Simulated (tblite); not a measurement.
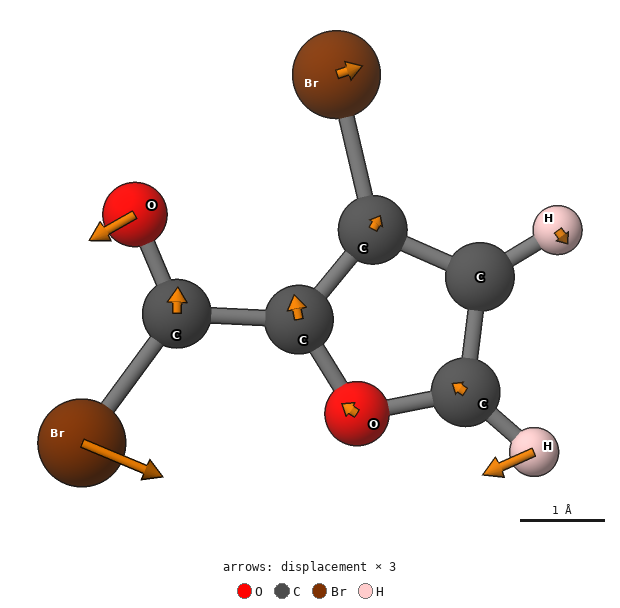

This is a relaxation of C$_{5}$H$_{2}$Br$_{2}$O$_{2}$. The starting structure is drawn; orange arrows show the displacements, magnified 3 times. The two geometries are superimposed by the best rigid fit.

A ball-and-stick model, seen at a tilt.

These are results of tblite, GFN2-xTB geometry optimisation, gas phase, not measurements. 

**Atoms of which element are displaced furthest, and by how much?**

Bromine: up to 0.35 Å, against 0.23 Å for hydrogen.

**What happened in the run?**

The largest move after the best rigid fit is that of a Br atom, 0.35 Å. By element the largest moves are Br 0.35 Å, H 0.23 Å, O 0.22 Å, C 0.11 Å. Among the contacts that change: C–O 1.284 → 1.187 Å, Br–C 1.914 → 1.965 Å, Br–C 1.900 → 1.861 Å, C–O 1.319 → 1.349 Å. Among the angles between lasting bonds that change: O–C–C 115.6° → 128.7°, Br–C–C 123.6° → 111.4°, O–C–H 127.8° → 117.3°. Over 29 geometry steps the energy falls by 54.9 kJ/mol. The run took 0.18 s on 1 thread of Arm Neoverse V2 (shared host).
